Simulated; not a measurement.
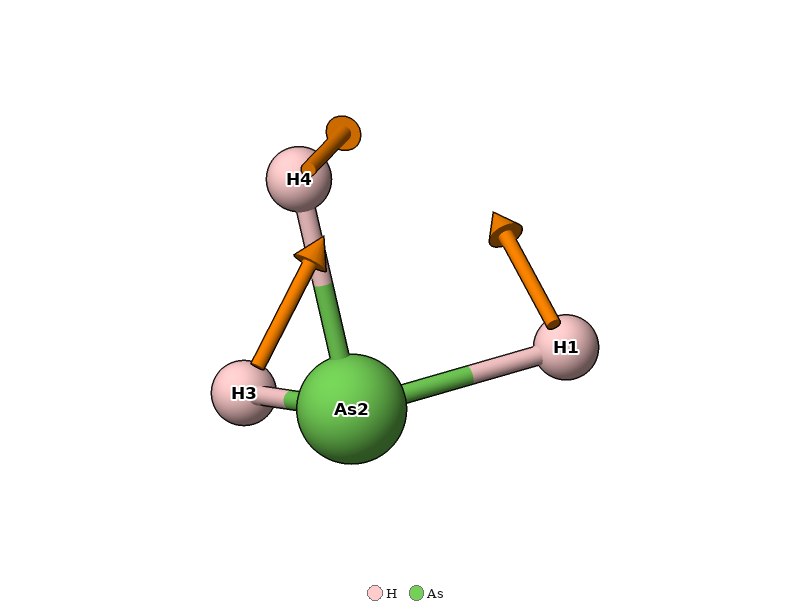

The arrows show one normal mode. Harmonic vibrations computed with RKS PBE0-D4/def2-TZVP at a stationary point of the same level.

What kind of motion is it?

Answer. Mostly H–As–H bending.

Estimate its harmonic wavenumber.

Answer. 921 cm⁻¹; it is mode 1 of 6 counted from the lowest.

Cost: the PBE0-D4/def2-TZVP vibrational analysis behind this (4 atoms in its input) took 7.5 s of wall time on 4 threads of Intel Xeon at 2.5 GHz. The host was shared with other jobs. The program was a development build.
